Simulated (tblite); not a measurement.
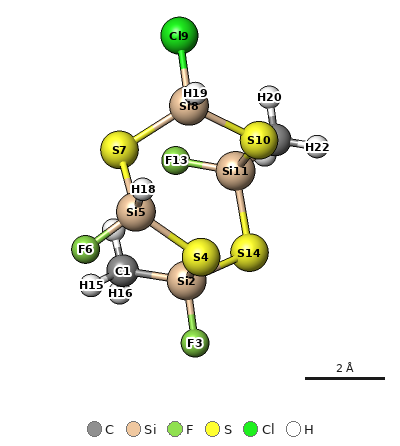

Figure 1. The starting structure (ball-and-stick view, seen at a tilt; atoms are numbered from 1 in the order of the input). Bond lengths as drawn: Cl–Si 2.05 Å, C–H 1.08 to 1.11 Å, C–Si 1.82 to 1.84 Å, F–Si 1.58 to 1.61 Å, H–Si 1.47 to 1.48 Å and S–Si 2.08 to 2.15 Å.

**Geometry relaxation, with input and output: C2H8ClF3S4Si4 (part 1 of 2)**

System: C2H8ClF3S4Si4.
Method: GFN2-xTB geometry optimisation, gas phase (tblite 0.8.0).

Input file:
```
{"job": {"xc": "GFN2-xTB", "basis": "xTB", "kind": "relax"}, "charge": 0, "multiplicity": 1}
C     -2.307500    -1.194800    -0.669300
Si    -1.668900    -0.983900     1.020600
F     -2.719700    -1.757500     1.970100
S     -1.511400     0.950200     1.882100
Si    -1.813700     2.229300     0.263900
F     -3.330600     2.043600    -0.234800
S     -0.564000     1.892200    -1.409000
Si     1.316200     2.269500    -0.512600
Cl     2.733400     2.323100    -1.989800
S      1.958800     0.902900     0.967800
Si     1.487300    -0.962300     0.077700
C      3.043300    -1.932800    -0.119700
F      0.812500    -0.809500    -1.347000
S      0.177400    -2.035600     1.348200
H     -3.260700    -0.642500    -0.807100
H     -2.535900    -2.246100    -0.855200
H     -1.628300    -0.866100    -1.449400
H     -1.627500     3.623500     0.702300
H      1.278300     3.622800     0.083300
H      3.758500    -1.410200    -0.772000
H      2.845300    -2.904400    -0.559900
H      3.546800    -2.092300     0.839300
```

The first line tells a small driver script what to run in tblite; the rest is the geometry in Å.

Machine: 1 CPU thread, shared host.

Run as:
```bash
OMP_NUM_THREADS=1 python <driver script> task.json out
```

What the program printed:
```
step      E/eV     max force
  0   -1290.41511    2.060
  1   -1290.58777    1.048
  2   -1290.64019    0.391
  3   -1290.65910    0.310
  4   -1290.67605    0.412
  5   -1290.69141    0.337
  6   -1290.70530    0.273
  7   -1290.71782    0.276
  8   -1290.72910    0.237
  9   -1290.73771    0.248
 10   -1290.74441    0.164
 11   -1290.75001    0.153
 12   -1290.75509    0.257
 13   -1290.76013    0.272
 14   -1290.76408    0.164
 15   -1290.76677    0.110
 16   -1290.76928    0.106
 17   -1290.77203    0.166
 18   -1290.77455    0.151
 19   -1290.77624    0.087
 20   -1290.77727    0.087
 21   -1290.77833    0.101
 22   -1290.77990    0.154
 23   -1290.78162    0.153
 24   -1290.78290    0.100
 25   -1290.78372    0.063
 26   -1290.78445    0.086
 27   -1290.78525    0.078
 28   -1290.78613    0.077
 29   -1290.78705    0.085
 30   -1290.78798    0.091
 31   -1290.78884    0.087
 32   -1290.78950    0.058
 33   -1290.78991    0.047
 34   -1290.79023    0.054
 35   -1290.79061    0.061
 36   -1290.79108    0.054
 37   -1290.79153    0.051
 38   -1290.79189    0.041
 39   -1290.79218    0.034
 40   -1290.79218    0.034
 41   -1290.79232    0.027
 42   -1290.79260    0.027
 43   -1290.79270    0.031
 44   -1290.79290    0.030
 45   -1290.79304    0.024
 46   -1290.79322    0.025
 47   -1290.79342    0.042
 48   -1290.79366    0.042
 49   -1290.79388    0.035
 50   -1290.79408    0.030
 51   -1290.79427    0.032
 52   -1290.79446    0.035
 53   -1290.79466    0.036
 54   -1290.79485    0.030
 55   -1290.79503    0.043
 56   -1290.79519    0.041
 57   -1290.79530    0.024
 58   -1290.79540    0.027
 59   -1290.79552    0.030
 60   -1290.79567    0.045
 61   -1290.79585    0.043
 62   -1290.79599    0.022
 63   -1290.79607    0.021
 64   -1290.79615    0.026
 65   -1290.79626    0.040
 66   -1290.79642    0.043
 67   -1290.79660    0.031
 68   -1290.79679    0.036
 69   -1290.79697    0.037
 70   -1290.79715    0.036
 71   -1290.79732    0.031
 72   -1290.79746    0.031
 73   -1290.79760    0.030
 74   -1290.79775    0.038
 75   -1290.79792    0.034
 76   -1290.79806    0.025
 77   -1290.79816    0.021
 78   -1290.79826    0.034
 79   -1290.79840    0.045
 80   -1290.79858    0.042
 81   -1290.79875    0.031
 82   -1290.79888    0.030
 83   -1290.79899    0.023
 84   -1290.79911    0.030
 85   -1290.79922    0.024
 86   -1290.79929    0.012
 87   -1290.79931    0.011
 88   -1290.79933    0.011
 89   -1290.79936    0.015
 90   -1290.79939    0.016
 91   -1290.79943    0.014
 92   -1290.79946    0.012
 93   -1290.79949    0.010
 94   -1290.79951    0.009
 95   -1290.79952    0.009
 96   -1290.79954    0.009
 97   -1290.79956    0.012
 98   -1290.79960    0.014
 99   -1290.79963    0.013
100   -1290.79966    0.010
101   -1290.79968    0.012
102   -1290.79970    0.014
103   -1290.79974    0.014
104   -1290.79978    0.014
105   -1290.79982    0.016
106   -1290.79986    0.013
107   -1290.79989    0.010
108   -1290.79991    0.011
109   -1290.79993    0.012
110   -1290.79995    0.011
111   -1290.79996    0.007
112   -1290.79997    0.006
113   -1290.79997    0.005
114   -1290.79998    0.005
115   -1290.79999    0.005
116   -1290.80000    0.005
117   -1290.80000    0.004
118   -1290.80000    0.004
119   -1290.80001    0.005
120   -1290.80002    0.008
121   -1290.80003    0.010
122   -1290.80004    0.009
123   -1290.80005    0.005
124   -1290.80005    0.005
125   -1290.80006    0.005
126   -1290.80006    0.005
127   -1290.80007    0.006
128   -1290.80007    0.007
129   -1290.80008    0.006
130   -1290.80008    0.006
131   -1290.80008    0.004
```

Trajectory as extended XYZ (Å, eV, eV/Å), 12 frames, from step=0 to step=131:
```
22
Properties=species:S:1:pos:R:3:forces:R:3 step=0 energy=-1290.41511
C    -2.3075   -1.1948   -0.6693   -1.2270   0.0870  -1.6520
Si   -1.6689   -0.9839    1.0206    0.2370  -0.6550   1.3870
F    -2.7197   -1.7575    1.9701    0.1360   0.0920   0.0290
S    -1.5114    0.9502    1.8821    0.0830   0.1500   0.8570
Si   -1.8137    2.2293    0.2639   -0.4740   1.2420  -0.0400
F    -3.3306    2.0436   -0.2348    0.2300   0.0170  -0.0820
S    -0.5640    1.8922   -1.4090   -0.3390  -0.1610  -0.6380
Si    1.3162    2.2695   -0.5126    1.1030   1.2600  -0.5330
Cl    2.7334    2.3231   -1.9898   -0.5110  -0.0850   0.3570
S     1.9588    0.9029    0.9678    0.1060   0.4950   0.4880
Si    1.4873   -0.9623    0.0777    0.2060  -0.4450   0.7520
C     3.0433   -1.9328   -0.1197    1.1580  -0.2770  -0.1580
F     0.8125   -0.8095   -1.3470   -0.4090   0.1210  -0.8850
S     0.1774   -2.0356    1.3482   -0.2770  -0.3080   0.1950
H    -3.2607   -0.6425   -0.8071    0.5450  -0.2720   0.0400
H    -2.5359   -2.2461   -0.8552    0.0700   0.1010   0.0350
H    -1.6283   -0.8661   -1.4494   -0.0320   0.0220  -0.0210
H    -1.6275    3.6235    0.7023   -0.1900  -0.5850  -0.0690
H     1.2783    3.6228    0.0833   -0.0060  -0.6030  -0.0460
H     3.7585   -1.4102   -0.7720   -0.2540  -0.1860   0.2090
H     2.8453   -2.9044   -0.5599    0.0240  -0.0330   0.0230
H     3.5468   -2.0923    0.8393   -0.1780   0.0200  -0.2500
22
Properties=species:S:1:pos:R:3:forces:R:3 step=11 energy=-1290.75001
C    -2.3502   -1.1910   -0.6962   -0.0330  -0.0120  -0.0470
Si   -1.7036   -1.0230    1.0669   -0.0540   0.0140  -0.0830
F    -2.7220   -1.7741    2.0556    0.0200  -0.0070   0.0080
S    -1.5520    0.9589    1.9209   -0.0340   0.0240   0.0200
Si   -1.8242    2.2838    0.2777    0.0080  -0.0680  -0.0290
F    -3.3006    2.0579   -0.2968   -0.0510   0.0000  -0.0640
S    -0.5717    1.9592   -1.4270    0.0030   0.0910  -0.0600
Si    1.3832    2.3712   -0.6034   -0.0580  -0.1120   0.0620
Cl    2.7174    2.3098   -2.0767   -0.0390   0.0340  -0.0420
S     1.8959    0.9659    0.9460    0.0680   0.0710   0.0670
Si    1.5251   -1.0050    0.1537    0.0140  -0.0130  -0.0920
C     3.1083   -1.9701   -0.1222    0.0730  -0.0490   0.0400
F     0.8398   -0.8158   -1.3005   -0.0190  -0.0060  -0.0630
S     0.1365   -2.1053    1.3504    0.0310  -0.0800   0.0650
H    -3.2724   -0.6407   -0.8444   -0.0790   0.0480   0.0530
H    -2.5534   -2.2383   -0.8972   -0.0300  -0.0610   0.0090
H    -1.6492   -0.8507   -1.4509    0.0760   0.0530   0.0470
H    -1.7101    3.6333    0.7556   -0.0460   0.0700   0.0900
H     1.2877    3.6090    0.1410    0.0950   0.0200  -0.0450
H     3.7908   -1.4419   -0.7781    0.0080   0.0830  -0.0220
H     2.9047   -2.9373   -0.5658   -0.0660  -0.0550  -0.0070
H     3.6098   -2.1363    0.8211    0.1130  -0.0460   0.0930
22
Properties=species:S:1:pos:R:3:forces:R:3 step=23 energy=-1290.78162
C    -2.3749   -1.1852   -0.6934   -0.0430   0.0090  -0.0590
Si   -1.7152   -1.0389    1.0646    0.0140  -0.0050   0.0080
F    -2.7043   -1.7967    2.0784    0.0160   0.0060  -0.0340
S    -1.5944    0.9557    1.8949   -0.0050  -0.0160   0.0010
Si   -1.8638    2.3018    0.2653   -0.0390   0.0450   0.0430
F    -3.3171    2.0656   -0.3699    0.0250   0.0070   0.0180
S    -0.5822    2.0603   -1.4294   -0.0050  -0.0130   0.0060
Si    1.3908    2.3586   -0.6025   -0.0650  -0.0050   0.0380
Cl    2.6570    2.3134   -2.1295    0.0880  -0.0450  -0.1170
S     1.9194    0.9597    0.9422    0.0140  -0.0120   0.0230
Si    1.5544   -1.0273    0.1666   -0.0130  -0.0170   0.0150
C     3.1461   -1.9924   -0.0998    0.0070   0.0030   0.0080
F     0.8780   -0.8326   -1.2926   -0.0210   0.0100  -0.0370
S     0.1352   -2.1174    1.3502    0.0470   0.0240  -0.0150
H    -3.2982   -0.6269   -0.8222    0.0020   0.0020   0.0300
H    -2.5806   -2.2269   -0.9250    0.0010  -0.0010   0.0210
H    -1.6652   -0.8201   -1.4302    0.0060   0.0190   0.0070
H    -1.7991    3.6271    0.8334   -0.0430  -0.0540  -0.0350
H     1.3965    3.6120    0.1148    0.0180   0.0520   0.0500
H     3.8079   -1.4461   -0.7674   -0.0100  -0.0340   0.0280
H     2.9251   -2.9556   -0.5502    0.0240   0.0130   0.0160
H     3.6742   -2.1686    0.8314   -0.0210   0.0120  -0.0160
22
Properties=species:S:1:pos:R:3:forces:R:3 step=35 energy=-1290.79061
C    -2.3870   -1.1710   -0.6963    0.0100   0.0050   0.0040
Si   -1.6964   -1.0449    1.0526   -0.0170   0.0060  -0.0220
F    -2.6852   -1.8212    2.0513    0.0050  -0.0130   0.0100
S    -1.6122    0.9464    1.8970    0.0070   0.0050   0.0060
Si   -1.8971    2.3041    0.2800    0.0210  -0.0240   0.0050
F    -3.3346    2.0614   -0.3860    0.0030  -0.0350   0.0040
S    -0.5800    2.0953   -1.3968   -0.0590   0.0070  -0.0130
Si    1.4089    2.3659   -0.6064    0.0420   0.0030  -0.0260
Cl    2.6369    2.2512   -2.1733   -0.0130  -0.0080   0.0170
S     1.9409    0.9588    0.9297    0.0050  -0.0270   0.0290
Si    1.5686   -1.0227    0.1456   -0.0010   0.0160  -0.0090
C     3.1581   -1.9990   -0.0877   -0.0100   0.0090   0.0010
F     0.8830   -0.8305   -1.3109    0.0110   0.0000   0.0110
S     0.1614   -2.1049    1.3448   -0.0270  -0.0070  -0.0050
H    -3.3161   -0.6164   -0.7882   -0.0140   0.0110   0.0030
H    -2.5939   -2.2103   -0.9354    0.0100  -0.0060  -0.0020
H    -1.6963   -0.7881   -1.4412    0.0030   0.0100  -0.0130
H    -1.8940    3.6236    0.8525    0.0050   0.0390   0.0130
H     1.4767    3.6171    0.1170   -0.0020   0.0070  -0.0160
H     3.8323   -1.4653   -0.7506    0.0250  -0.0130  -0.0070
H     2.9471   -2.9703   -0.5234   -0.0020   0.0030  -0.0020
H     3.6686   -2.1600    0.8552   -0.0030   0.0130   0.0140
22
Properties=species:S:1:pos:R:3:forces:R:3 step=47 energy=-1290.79342
C    -2.3921   -1.1614   -0.7007    0.0020   0.0030  -0.0050
Si   -1.6973   -1.0416    1.0461   -0.0110   0.0060   0.0130
F    -2.6776   -1.8274    2.0462   -0.0080  -0.0010   0.0050
S    -1.6053    0.9442    1.9038    0.0140  -0.0080   0.0200
Si   -1.8995    2.3036    0.2912   -0.0020   0.0100   0.0080
F    -3.3325    2.0292   -0.3735    0.0070  -0.0020   0.0130
S    -0.5887    2.1091   -1.3901    0.0230   0.0020  -0.0120
Si    1.4133    2.3620   -0.6124   -0.0350  -0.0140   0.0180
Cl    2.6316    2.2243   -2.1808    0.0110  -0.0130  -0.0200
S     1.9391    0.9600    0.9348   -0.0110   0.0010  -0.0140
Si    1.5695   -1.0179    0.1417    0.0120  -0.0200   0.0030
C     3.1590   -1.9975   -0.0818    0.0210   0.0000   0.0010
F     0.8919   -0.8225   -1.3177    0.0020   0.0070   0.0020
S     0.1575   -2.1081    1.3299   -0.0020   0.0090  -0.0210
H    -3.3266   -0.6143   -0.7895    0.0070  -0.0050   0.0090
H    -2.5891   -2.2026   -0.9412    0.0070   0.0110  -0.0180
H    -1.7050   -0.7686   -1.4443   -0.0070  -0.0010  -0.0110
H    -1.9073    3.6274    0.8597   -0.0070  -0.0150  -0.0030
H     1.4910    3.6196    0.0982    0.0030   0.0090  -0.0060
H     3.8425   -1.4748   -0.7442    0.0000   0.0120  -0.0050
H     2.9515   -2.9724   -0.5117   -0.0200   0.0060   0.0120
H     3.6637   -2.1509    0.8658   -0.0070   0.0030   0.0120
```

The GFN2-xTB geometry optimisation behind this (22 atoms in its input) took 3.7 s of wall time on one thread of Arm Neoverse V1. The machine was shared, so the time is rough.
